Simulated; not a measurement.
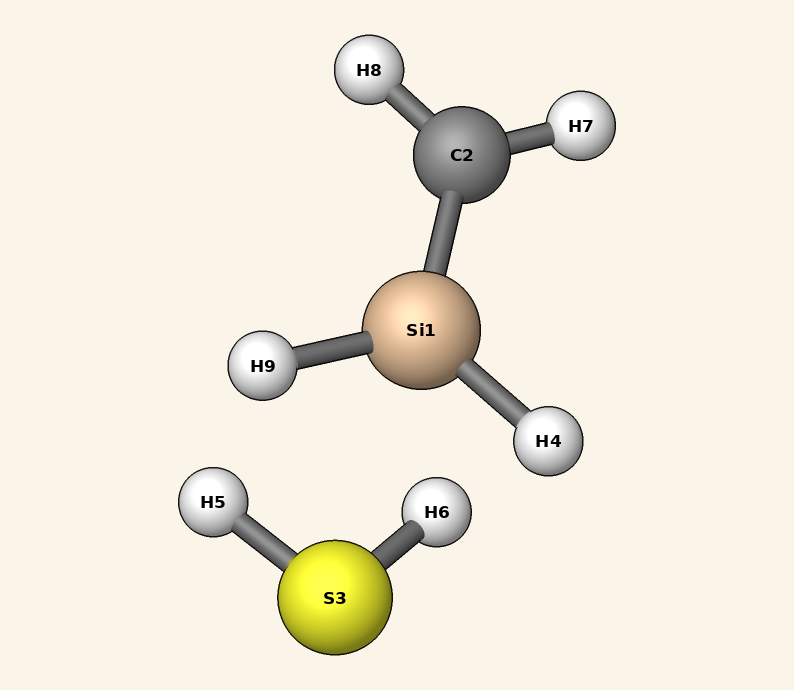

The questions are on Mulliken charges. The geometry was computed by an optimisation with PBE-D4/def2-SVP. No frequency run is at hand to confirm it as a minimum. Level of theory: RKS PBE-D4/def2-SVP.

Which atom carries the highest charge (most positive or least negative)?

Answer. Si1 (0.16 e).

And the lowest?

Answer. C2 (−0.30 e).

List the Mulliken charges.

```csv
atom,value (e)
Si1,0.16
C2,−0.30
S3,−0.08
H4,−0.04
H5,0.09
H6,0.10
H7,0.06
H8,0.06
H9,−0.05
```

Mulliken values depend strongly on the basis set and can even reverse the polarity of a bond.

Cost: the run behind this (9 atoms in its input) took 70 s on 2 threads of Arm Neoverse V1. The host was shared, and the program was a development build.
